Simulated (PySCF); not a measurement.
# Excited-state calculation, with input and output: C6H7N2 (charge −1)

System: C6H7N2, charge −1.
Method: TDA PBE0/cc-pVDZ, vertical, IEF-PCM water (non-equilibrium linear response), core orbitals frozen in the response (PySCF 2.14.0).

The geometry comes from this level: GFN2-xTB. It belongs to a series of runs on one base structure; here: solvent water; PBE0/cc-pVDZ; 3 states, TDA; damp 0.3.

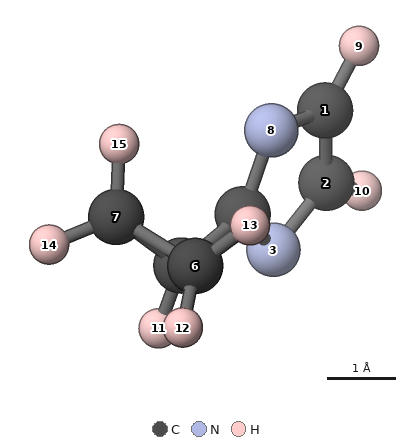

The structure as given in the input (ball-and-stick view, seen at a tilt; atoms are numbered from 1 in the order of the input). Bond lengths as drawn: C–C 1.37 to 1.51 Å, C–H 1.08 to 1.09 Å and C–N 1.34 to 1.36 Å.

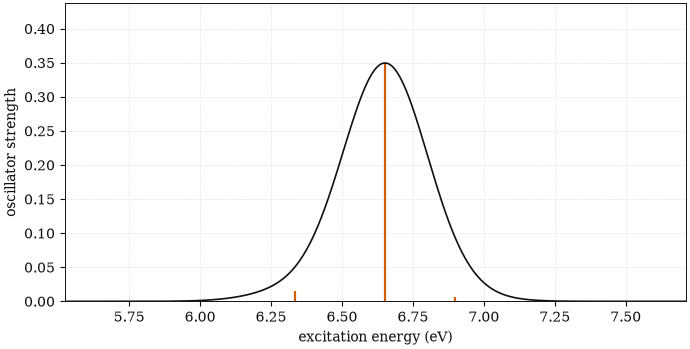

Computed excitations as sticks (degenerate states added up, dark ones marked on the axis), with a Gaussian envelope of 0.35 eV full width at half maximum, scaled to the tallest. Of the 3 states the lowest lies at 6.33 eV (f = 0.015); the strongest line is at 6.65 eV, or 186 nm (f = 0.350).

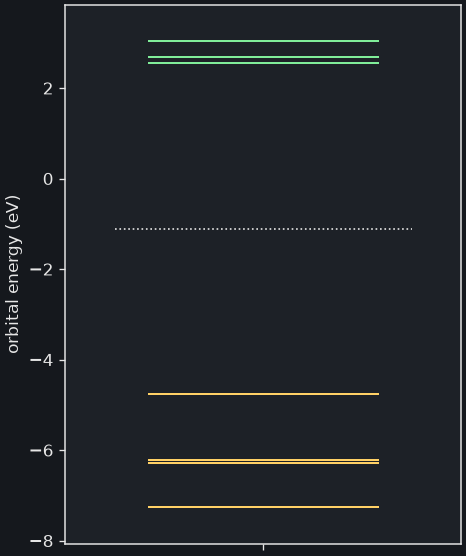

Orbital energies near the frontier; the dotted line parts filled from empty levels, and levels within 0.02 eV of each other stand side by side. Highest filled −4.76 eV, lowest empty 2.54 eV, 7.30 eV apart.

The input and output of the run follow.

The input:
```
{"job": {"kind": "uv", "xc": "PBE0", "basis": "cc-pVDZ", "solvent": "water", "nstates": 3, "ntriplets": 0, "tda": true, "scf": {"damp": 0.3}}, "charge": -1, "multiplicity": 1}
C      2.382288     0.229433     0.268986
C      2.529804    -0.505782    -0.883415
N      1.304259    -0.756413    -1.412625
C      0.472956    -0.158076    -0.546918
C     -0.987563    -0.186046    -0.745816
C     -1.914413    -0.447595     0.411672
C     -1.849504     0.917307    -0.202003
N      1.061962     0.455182     0.489667
H      3.139403     0.608315     0.944012
H      3.433483    -0.866056    -1.358690
H     -1.270365    -0.611955    -1.703685
H     -2.803604    -1.046169     0.250786
H     -1.462947    -0.576358     1.383569
H     -2.694047     1.265117    -0.785363
H     -1.346124     1.687085     0.362254
```

The first line tells a small driver script what to run in PySCF; the rest is the geometry in Å.

Launch command:
```bash
OMP_NUM_THREADS=1 python <driver script> task.json out
```

What the program printed:
```
damping 0.30 in the first 6 cycles
final grid: 126840 points
cycle   1  E = -341.9959252572  dE =  1.430e+00  |g| = 5.041e-01  |ddm| = 7.451e+00
cycle   2  E = -342.0524939970  dE = -5.657e-02  |g| = 2.703e-01  |ddm| = 1.553e+00
cycle   3  E = -342.0625092269  dE = -1.002e-02  |g| = 1.673e-01  |ddm| = 6.163e-01
cycle   4  E = -342.0655876176  dE = -3.078e-03  |g| = 1.208e-01  |ddm| = 4.059e-01
cycle   5  E = -342.0669442984  dE = -1.357e-03  |g| = 8.973e-02  |ddm| = 2.767e-01
cycle   6  E = -342.0647395676  dE =  2.205e-03  |g| = 1.359e-01  |ddm| = 2.991e-01
cycle   7  E = -342.0595939961  dE =  5.146e-03  |g| = 2.070e-01  |ddm| = 4.505e-01
cycle   8  E = -342.0686408080  dE = -9.047e-03  |g| = 5.199e-03  |ddm| = 2.718e-01
cycle   9  E = -342.0686469726  dE = -6.165e-06  |g| = 1.152e-03  |ddm| = 8.505e-03
cycle  10  E = -342.0686472159  dE = -2.433e-07  |g| = 5.294e-04  |ddm| = 2.100e-03
cycle  11  E = -342.0686472841  dE = -6.816e-08  |g| = 7.508e-05  |ddm| = 8.559e-04
cycle  12  E = -342.0686472853  dE = -1.224e-09  |g| = 2.223e-05  |ddm| = 1.342e-04
cycle  13  E = -342.0686472854  dE = -1.174e-10  |g| = 7.956e-06  |ddm| = 4.261e-05
converged SCF energy = -342.0686472854

Static polarisability (au): isotropic 97.254, principal 64.938 97.129 129.696

Singlet excitations
state   eV       nm        f      main configurations
  1   6.3349    195.7   0.01531   H->L 0.94
  2   6.6518    186.4   0.34964   H->L+1 0.88
  3   6.8999    179.7   0.00635   H->L+3 0.92
```

Key numbers:

| quantity | value |
| --- | --- |
| outcome | converged |
| total energy | −342.068647 hartree |
| HOMO | −4.76 eV |
| LUMO | 2.54 eV |
| mean polarisability | 97.25 a.u. |
| lowest excitation | 6.33 eV |
| hardware | 1 CPU thread, shared host |
| wall time | 18 s |
| peak memory | 0.79 GiB |

Remarks:

Settings noted for this run: solvent water; PBE0/cc-pVDZ; 3 states, TDA; damp 0.3.

Hardware: one thread of Arm Neoverse V2. The machine was shared with other jobs.
